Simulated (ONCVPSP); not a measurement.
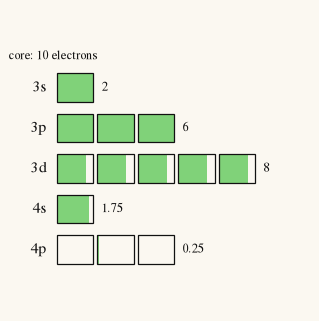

**Figure 1.** The valence shells of the reference configuration: a box for each of the 2l + 1 orbitals, shaded by the share of the shell that is filled, with the electron count at the right.

## Pseudopotential generation for Ni

- system: nickel (Ni, Z = 28), core [Ne], reference valence 3s2 3p6 3d8 4s1.75 4p0.25, valence charge 18.
- method: ONCV potential, LDA (Perdew-Wang 92), fully relativistic, made with ONCVPSP 4.0.1

### The input
```
# ATOM AND REFERENCE CONFIGURATION
# atsym  z   nc   nv     iexc    psfile
  Ni 28.00    3    5  -001012      upf
#
#   n    l    f
    1    0    2.00
    2    0    2.00
    2    1    6.00
    3    0    2.00
    3    1    6.00
    3    2    8.00
    4    0    1.75
    4    1    0.25
#
# PSEUDOPOTENTIAL AND OPTIMIZATION
# lmax
    2
#
#   l,   rc,      ep,       ncon, nbas, qcut
    0    1.25    0.00    5    8    7.50
    1    1.10    0.00    3    7   13.50
    2    1.76    0.00    4    8   13.00
#
# LOCAL POTENTIAL
# lloc, lpopt,  rc(5),   dvloc0
    4    1    0.95    0.00
#
# VANDERBILT-KLEINMAN-BYLANDER PROJECTORs
# l, nproj, debl
    0    2    3.60
    1    2    3.00
    2    2    1.30
#
# MODEL CORE CHARGE
# icmod, fcfact, rcfact
    1    0.35    0.00
#
# LOG DERIVATIVE ANALYSIS
# epsh1, epsh2, depsh
   -6.00    5.00    0.04
#
# OUTPUT GRID
# rlmax, drl
    6.00    0.01
#
# TEST CONFIGURATIONS
# ncnf
    4
# nvcnf
#   n    l    f
    5
    3    0    2.00
    3    1    6.00
    3    2    8.00
    4    0    2.00
    4    1    0.00
#
    5
    3    0    2.00
    3    1    6.00
    3    2    8.00
    4    0    1.00
    4    1    0.00
#
    5
    3    0    2.00
    3    1    6.00
    3    2    8.00
    4    0    0.00
    4    1    0.00
#
    5
    3    0    2.00
    3    1    6.00
    3    2    8.00
    4    0    1.50
    4    1    0.00
#
```

Launched with:
```bash
oncvpspr.x < Ni.dat > Ni.out
```

### The program's output (extracts)
```
ONCVPSP  (Optimized Norm-Conservinng Vanderbilt PSeudopotential)
relativistic version 4.0.1

#   n    l    f        energy (Ha)
    1    0    2.00    -3.0111136D+02
    2    0    2.00    -3.6014941D+01
    2    1    6.00    -3.0818458D+01    -3.1459445D+01
    3    0    2.00    -4.0791692D+00
    3    1    6.00    -2.6106998D+00    -2.6923051D+00
    3    2    8.00    -3.5130519D-01    -3.6015866D-01
    4    0    1.75    -2.2797833D-01
    4    1    0.25    -5.8485010D-02    -6.0660259D-02

Reference configufation results
  iterations    35
  all-electron total energy (Ha)   -1.51805989D+03

Begin loop to  construct optimized pseudo wave functions
and semi-local pseudopoentials for all angular momenta

Calculating optimized projector #   1

 for l=   0

    Fraction of norm inside rc  0.947699
    Optimizing pswf for qcut=   7.50 a_B^-1,  ecut=  28.15 Ha
    Residual kinetic energy error=  2.20D-03 Ha

    Energy error per electron        Cutoff
         Ha          eV             Ha
         0.01000     0.27211       18.84
         0.00100     0.02721       50.16
         0.00010     0.00272      102.43
         0.00001     0.00027      117.49

Calculating optimized projector #   2

 for l=   0

    Fraction of norm inside rc  0.041042
    Optimizing pswf for qcut=   7.50 a_B^-1,  ecut=  28.15 Ha
    Residual kinetic energy error=  5.99D-04 Ha

    Energy error per electron        Cutoff
         Ha          eV             Ha
         0.01000     0.27211        8.61
         0.00100     0.02721       25.42
         0.00010     0.00272       58.32
         0.00001     0.00027      118.16

Calculating optimized projector #   1

 for l=   1

    Fraction of norm inside rc  0.849450
    Optimizing pswf for qcut=  13.48 a_B^-1,  ecut=  90.91 Ha
    Residual kinetic energy error=  3.79D-08 Ha

    Energy error per electron        Cutoff
         Ha          eV             Ha
         0.01000     0.27211       32.74
         0.00100     0.02721       41.77
         0.00010     0.00272       49.52
         0.00001     0.00027       55.98

Calculating optimized projector #   2

 for l=   1

    Fraction of norm inside rc  0.012777
    Optimizing pswf for qcut=  13.48 a_B^-1,  ecut=  90.91 Ha
    Residual kinetic energy error=  1.70D-09 Ha

    Energy error per electron        Cutoff
         Ha          eV             Ha
         0.01000     0.27211       18.17
         0.00100     0.02721       28.99
         0.00010     0.00272       38.09
         0.00001     0.00027       45.89

Calculating optimized projector #   1

 for l=   1

    Fraction of norm inside rc  0.857477
    Optimizing pswf for qcut=  13.48 a_B^-1,  ecut=  90.91 Ha
    Residual kinetic energy error=  3.26D-08 Ha

    Energy error per electron        Cutoff
         Ha          eV             Ha
         0.01000     0.27211       33.81
         0.00100     0.02721       43.27
         0.00010     0.00272       51.38
         0.00001     0.00027       58.24

Calculating optimized projector #   2

 for l=   1

    Fraction of norm inside rc  0.012945
    Optimizing pswf for qcut=  13.48 a_B^-1,  ecut=  90.91 Ha
    Residual kinetic energy error=  1.53D-09 Ha

    Energy error per electron        Cutoff
         Ha          eV             Ha
         0.01000     0.27211       18.83
         0.00100     0.02721       29.91
         0.00010     0.00272       39.48
         0.00001     0.00027       47.63

   Wellstate for l =  2  n =  5 kap= -3
     eigenvalue =   0.9487
     asymptotic potential =   1.4487
     half-point radius =  5.4748

Calculating optimized projector #   1

 for l=   2

    Fraction of norm inside rc  0.896603
    Optimizing pswf for qcut=  13.00 a_B^-1,  ecut=  84.50 Ha
    Residual kinetic energy error=  8.33D-08 Ha
 ERROR pspot:  first pseudo wave function has node,          program will stop
 ERROR pspot: try changing psp parameters for this l
```

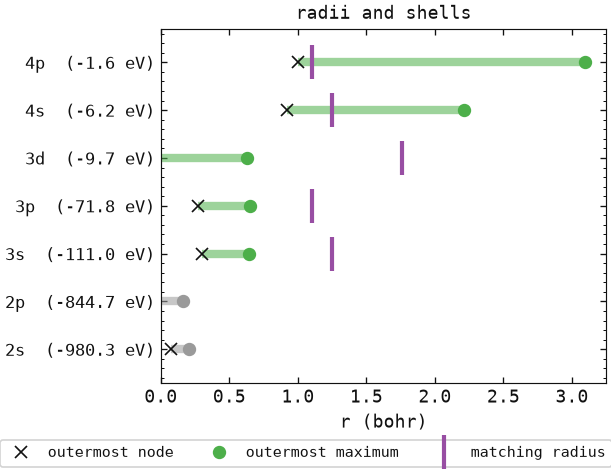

**Figure 2.** Outer shells of the all-electron reference atom: each bar runs from the outermost node (or the nucleus) to the outermost maximum of u(r); the tick is the radius chosen for the pseudo-wave. Shells without a tick have no pseudo-wave of their own. Levels, nodes and maxima are from ld1.x, scalar-relativistic.

- Radii against the shells: 3s: 1.25 bohr, outside the maximum; 3p: 1.10 bohr, outside the maximum; 3d: 1.76 bohr, outside the maximum; 4s: 1.25 bohr, between node and maximum; 4p: 1.10 bohr, between node and maximum.

### What the run reported

| quantity | value |
| --- | --- |
| outcome | ended with an error |
| hardware | 1 CPU thread, shared host |
| wall time | 1.7 s |

### What went wrong

The generator stopped with the message “ERROR pspot: first pseudo wave function has node, program will stop”. In words: the optimised pseudo-wave of the first projector has a node, so the radial equation cannot be inverted for a potential. It was at work on the d channel when it stopped.
